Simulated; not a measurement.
Single-point calculation, with input and output: LaCu2

LaCu2 (P6/mmm, 3 atoms in the cell), computed with DFT r2SCAN, scalar-relativistic, plane waves, PAW, no spin polarisation.

Figures and captions count atoms from 1; the log counts them from 0 in places.

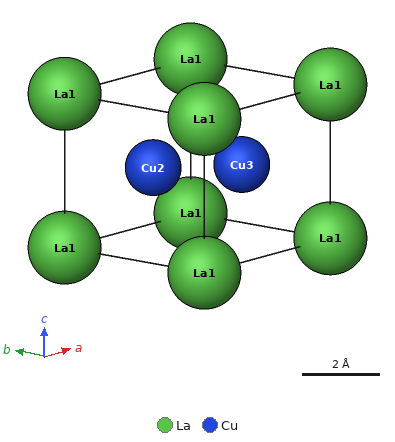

Fig. 1: The structure (spheres-only view of the cell of the calculation, seen at an oblique angle; atoms are numbered from 1 in the order of the input). An atom can appear more than once, as a periodic image.

## Key numbers

```json
{"quantity": "outcome", "value": "converged"}
{"quantity": "space group (tolerance 0.01 Å)", "value": "P6/mmm (191)"}
{"quantity": "electrons treated", "value": "49"}
{"quantity": "free energy", "value": "−19527.5154 eV"}
{"quantity": "Fermi energy", "value": "13.095 eV"}
{"quantity": "gap on the k-point mesh", "value": "none (metallic)"}
{"quantity": "pressure", "value": "1.99 GPa"}
{"quantity": "largest force (length of the vector)", "value": "under 0.001 eV/Å"}
{"quantity": "hardware", "value": "4 threads of AMD EPYC (Zen 3), 32 GiB of memory available, shared host"}
{"quantity": "wall time", "value": "8.3 s (CPU time 29 s)"}
{"quantity": "peak memory", "value": "0.64 GiB"}
```

## The input
```yaml
crystal:
  lattice:
    - [4.0495818575, 0.0, 0.0]
    - [-2.0247909287, 3.5070407633, 0.0]
    - [0.0, 0.0, 4.3847336072]
  atoms:
    - { symbol: La, position: [0.0, 0.0, 0.0] }
    - { symbol: Cu, position: [0.3333333333, 0.6666666667, 0.5] }
    - { symbol: Cu, position: [0.6666666667, 0.3333333333, 0.5] }
basis:
  ecutwfc: 500
  ecutrho_ratio: 4
kpoints:
  mp_grid: { grid: [10, 10, 8] }
hamiltonian:
  xc: r2scan
scf:
  occupations: { method: gaussian, width: 0.05 }
output:
  forces: true
  stress: true
  eigenvalues: true
```

Launch command:
```bash
dft run input.yaml --threads 4 --pin off --max-ram 9216MiB --backend cpu --events-out ev --progress --plain --runs-dir out
```

## The program's output
```
Engine: dft, x86_64-unknown-linux-gnu
Pseudopotentials: kind: paw
Pseudopotential: La, paw, valence charge 11, recommended cutoff 500 eV (meta_gga), La.paw
Pseudopotential: Cu, paw, valence charge 19, recommended cutoff 500 eV (meta_gga), Cu.paw
Functional definition: r2SCAN
  parameter k0 = 0.174
  parameter k1 = 0.065
  parameter a1 = 4.9479
  exchange = r2scan_x(k0 = k0, k1 = k1, a1 = a1)
  correlation = r2scan_c
Crystal: 3 atoms, lattice volume = 62.272 Å³
Basis set: ecut = 500 eV, 1557 PW (Γ), exchange–correlation on 120×120×128 points (64 copies of the dense FFT grid, shifted against one another)
Bands: 30, of which v1, the nominal top of the filled ones, is band 25 counted from 1 (24 counted from 0)
Symmetry: 24 space group operations
Space group: P6/mmm (ITA 191), of the structure as read, at distance tolerance 4.0e-5 Å
k-points: 70 of 800
Non-local potential: La, projectors of the file, l = 0: 3, l = 1: 2, l = 2: 2, l = 3: 3
Non-local potential: Cu, projectors of the file, l = 0: 3, l = 1: 2, l = 2: 3, l = 3: 1
PAW form: soft (Blöchl's): semilocal exchange-correlation on the pseudo side does not see the compensation charge
PAW frozen core: La, regenerated for the run's functional (the file was generated under x = pbe(κ = 0.804, μ = 0.2195149727645171), c = pbe(β = 0.06672455060314922))
PAW frozen core: Cu, regenerated for the run's functional (the file was generated under x = pbe(κ = 0.804, μ = 0.2195149727645171), c = pbe(β = 0.06672455060314922))
PAW one-centre angular grid: La, 974 points (default); XC on 160 Gauss nodes
PAW one-centre angular grid: Cu, 590 points (default); XC on 160 Gauss nodes
Initial density: superposition of atomic densities (neutral atoms: chi_scale 0, normalization atom), corrected by the library's trained network
Initial wavefunctions: pseudopotential atomic-orbital guess
Functional: x = r2scan, c = r2scan; τ floored in thin density (d = 2e-4 eV/Å³)
SCF iter   1: F=—  HF=-19527.528411 eV  |F-HF|=—  |Δ(HF+E_count)|=         —  Δρ=3.18e-2  dr2=5.14e-1  dr2_τ=6.61e-3  ethr=1.77e-3  ⟨swp⟩=5.1  Hψ=7279  notcnv=0
preconditioner: auto → Kerker (q_TF=auto, 2.621 Å⁻¹)  [metal: Δε(μ)=0.024 eV  Ē_g=7.870 eV  σ=0.050 eV  W_gap=0.26  n_scr=20 (ndim 8)  ℏωp=26.2 eV  f_vac=0.000  D(μ)=2.23/eV (n_scr^D=20)]
SCF iter   2: F=—  HF=-19527.572924 eV  |F-HF|=—  |Δ(HF+E_count)|=   4.45e-2  Δρ=2.27e-2  dr2=1.53e-1  dr2_τ=3.30e-3  ethr=1.05e-3  ⟨swp⟩=2.9  Hψ=3956  notcnv=0  defer=81
SCF iter   3: F=—  HF=-19527.524332 eV  |F-HF|=—  |Δ(HF+E_count)|=   4.86e-2  Δρ=7.68e-3  dr2=5.67e-2  dr2_τ=1.86e-4  ethr=3.13e-4  ⟨swp⟩=2.3  Hψ=3203  notcnv=0  defer=81
SCF iter   4: F=—  HF=-19527.514214 eV  |F-HF|=—  |Δ(HF+E_count)|=   1.01e-2  Δρ=2.01e-3  dr2=1.81e-3  dr2_τ=6.98e-5  ethr=1.16e-4  ⟨swp⟩=2.8  Hψ=3161  notcnv=0  defer=80
SCF iter   5: F=—  HF=-19527.515414 eV  |F-HF|=—  |Δ(HF+E_count)|=   1.20e-3  Δρ=8.70e-4  dr2=1.10e-3  dr2_τ=4.80e-6  ethr=3.70e-6  ⟨swp⟩=2.0  Hψ=3210  notcnv=0  defer=80
SCF iter   6: F=—  HF=-19527.515486 eV  |F-HF|=—  |Δ(HF+E_count)|=   7.20e-5  Δρ=8.10e-4  dr2=5.94e-4  dr2_τ=1.02e-6  ethr=2.25e-6  ⟨swp⟩=2.3  Hψ=3211  notcnv=0  defer=80
SCF iter   7: F=—  HF=-19527.515440 eV  |F-HF|=—  |Δ(HF+E_count)|=   4.67e-5  Δρ=2.78e-4  dr2=9.14e-5  dr2_τ=6.01e-7  ethr=1.21e-6  ⟨swp⟩=1.5  Hψ=2060  notcnv=0  defer=80
SCF iter   8: F=—  HF=-19527.515427 eV  |F-HF|=—  |Δ(HF+E_count)|=   1.29e-5  Δρ=2.63e-5  dr2=6.98e-7  dr2_τ=7.04e-9  ethr=1.87e-7  ⟨swp⟩=2.0  Hψ=2760  notcnv=0  defer=80
SCF iter   9: F=—  HF=-19527.515427 eV  |F-HF|=—  |Δ(HF+E_count)|=   3.05e-7  Δρ=1.35e-5  dr2=1.79e-7  dr2_τ=1.19e-9  ethr=1.42e-9  ⟨swp⟩=2.0  Hψ=3681  notcnv=0  defer=80
SCF iter  10: F=-19527.515427 eV  HF=-19527.515427 eV  |F-HF|=2.84e-9  |Δ(HF+E_count)|=   5.31e-8  Δρ=2.72e-6  dr2=4.72e-9  dr2_τ=3.43e-11  ethr=2.04e-10  ⟨swp⟩=8.5  Hψ=9342  notcnv=0
SCF 1 converged in 10 iterations: F = -19527.515427 eV  dr2 = 4.72e-9
  greatest PAW one-centre occupation: 1.000 electrons in one spin orbital (limit 2), on the Cu atom at site 2 (counted from 0), in its partial waves of l = 0
```

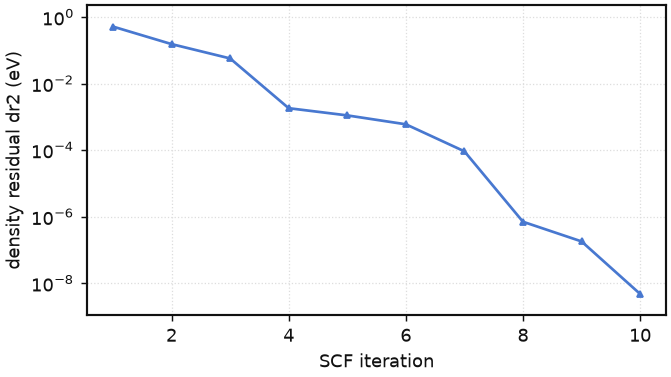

Fig. 2: Convergence of the self-consistent field: density residual dr2 against the SCF iteration. The residual falls at every step.

```
SCF converged after 10 iterations
Free energy (F): -19527.515427 eV
Harris-Foulkes:  -19527.515427 eV  (|F-HF|=2.84e-9)
Internal energy: -19527.512387 eV  (E = F + TS)
E sigma→0 (E₀):  -19527.513907 eV
Entropy (-TS):   -0.003040 eV (-1.013 meV/atom)
Fermi energy:    13.094672 eV
--- Per-component energies (eV) ---
  E_band       = -951.848218
  E_kinetic    = 792.013638
  E_local      = -11441.660416  (includes V_loc(G=0)·N_el)
  E_nonlocal   = 878.344031
  E_hartree    = 5119.591775
  E_xc         = -299.256778
  E_vxc        = -409.893707  (∫ρ·V_xc dr)
  E_paw        = -8789.211200  (= ΣΔE_a)
  E_vpaw       = -1036.636736  (= ΣTr[D̂ρ^β])
  E_aug_tail   = 0.000294  (compensation charges beyond the density's cutoff)
  E_vtau       = 26.796701  (kinetic-family band-sum trace: ∫τ·v_τ [+ j·A + Jᵃ·Aᵃ] dr)
  E_ewald      = -5786.800027
  E_core_change = -0.533704  (= ΣΔE_core)
  E_smearing   = -0.003040  (= −TS)
  E_closure    = -0.000000  (closes the sum)
  Σ components = -19527.515427   (vs F -19527.515427, Δ=0.00e0)
--- Forces (eV/Å), atoms counted from 1 ---
  atom   1  La     0.00000000     0.00000000     0.00000000
  atom   2  Cu     0.00000000     0.00000000     0.00000000
  atom   3  Cu     0.00000000    -0.00000000     0.00000000
  max |Σ_I F_I| component: 1.05e-30 eV/Å
--- Stress (GPa, compression-positive) ---
        4.970053      -0.000000       0.000000
       -0.000000       4.970053       0.000000
        0.000000       0.000000      -3.975718
  P = ⅓ Tr σ = 1.9881 GPa (19.881 kbar)
--- Band table (eV; the first three rows and the last of 70) ---
  k-point 0: bands = ["-103.7758", "-103.7520", "-59.6275", "-59.6275", "-59.6011", "-59.5787", "-59.5215", "-59.5215", "-21.0051", "-4.2324", "-4.0320", "-4.0320", "5.9974", "8.8133", "9.3482", "9.3482", "9.4924", "9.4924", "9.6417", "9.6417", "10.1827", "10.2291", "10.2291", "13.4130", "13.9356", "13.9356", "14.2061", "14.8080", "15.3069", "15.3069"]
  k-point 1: bands = ["-103.7758", "-103.7520", "-59.6275", "-59.6275", "-59.6011", "-59.5787", "-59.5215", "-59.5215", "-21.0032", "-4.2769", "-4.0292", "-4.0292", "6.1809", "8.8628", "9.3166", "9.3166", "9.5032", "9.5032", "9.6025", "9.6025", "10.2072", "10.2563", "10.2563", "12.9616", "14.0479", "14.0479", "14.3946", "14.7921", "15.3052", "15.3052"]
  k-point 2: bands = ["-103.7758", "-103.7520", "-59.6275", "-59.6275", "-59.6011", "-59.5787", "-59.5215", "-59.5215", "-20.9986", "-4.3813", "-4.0226", "-4.0226", "6.6671", "9.0102", "9.2525", "9.2525", "9.5183", "9.5183", "9.5187", "9.5187", "10.2677", "10.3114", "10.3114", "11.9892", "14.3452", "14.3452", "14.7214", "14.7520", "15.2958", "15.2958"]
  k-point 69: bands = ["-103.7654", "-103.7624", "-59.6384", "-59.5913", "-59.5885", "-59.5825", "-59.5668", "-59.5107", "-20.9300", "-4.4740", "-4.3646", "-4.3358", "8.3814", "8.7263", "8.8627", "9.0159", "9.6638", "9.7632", "9.8216", "9.9098", "10.5476", "10.5549", "10.5793", "11.1517", "13.0780", "13.3579", "13.6614", "15.0521", "15.2872", "15.3216"]
```
